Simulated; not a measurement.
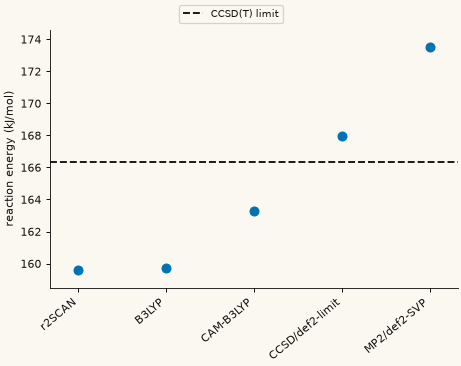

Electronic reaction energy of AlSiH₂SBr ([Br][Al]1[SiH2][S]1) + BH₃ (B) → AlBSiH₄S ([BH2][Al]1[SiH2][S]1) + HBr (Br) (SMILES in brackets) at several levels (functionals in def2-TZVPP unless a basis is named), isolated molecules at PBE0-D4 triple-zeta geometries, minima by their frequencies, no zero-point or thermal terms. The line is frozen-core CCSD(T) at the basis limit (MP2 extrapolated from triple and quadruple zeta, plus CCSD(T) less MP2 in a smaller set). The distance of MP2/def2-SVP to the limit includes basis error.

Question: What range do the values span, the line included?

Answer: From 159.6 kJ/mol (r2SCAN) to 173.5 kJ/mol (MP2/def2-SVP).

Question: What do zero-point energy and temperature add?

Answer: Zero-point change −4.5 kJ/mol; at 298.15 K and 1 bar the CCSD(T) limit plus thermal terms gives an enthalpy of reaction of 162.4 and a free energy of 160.1 kJ/mol (harmonic PBE0-D4 modes, ideal gas).

Caveats: no scalar relativity up to krypton; outer-core shells are correlated without core-valence functions, which makes the correlated values less sure.
